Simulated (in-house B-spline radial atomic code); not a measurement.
System: the calcium ion Ca²⁺, configuration [Ar]. All runs are non-relativistic, spin-polarised and spherical, computed with an in-house B-spline radial code. Hartree-Fock is the average over the configuration. Wanted, and plotted below: the eigenvalue (eV) of the 2p orbital by 5 methods.

The deepest is Hartree-Fock (−385.8) and the shallowest LDA (VWN5) (−349.8), a spread of 36.0 eV. In order (eV): Hartree-Fock (−385.8), CAM-B3LYP (−359.6), PBE0 (−359.1), PBE (−349.9), LDA (VWN5) (−349.8). On the whole, exact exchange removes self-interaction and deepens occupied levels.

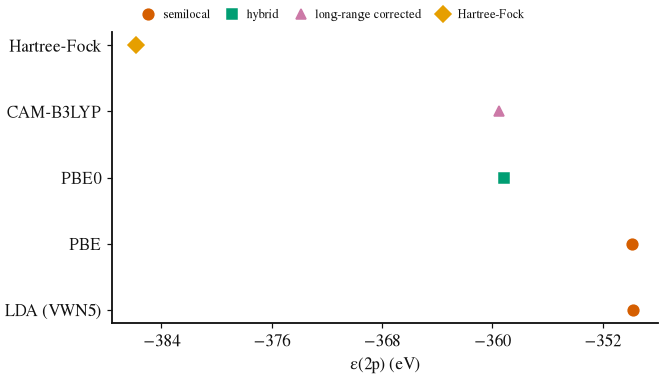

Time and hardware: 5 timed runs behind this took 0.11 to 0.35 s of wall time each (median 0.16 s), on one thread (processor not recorded).
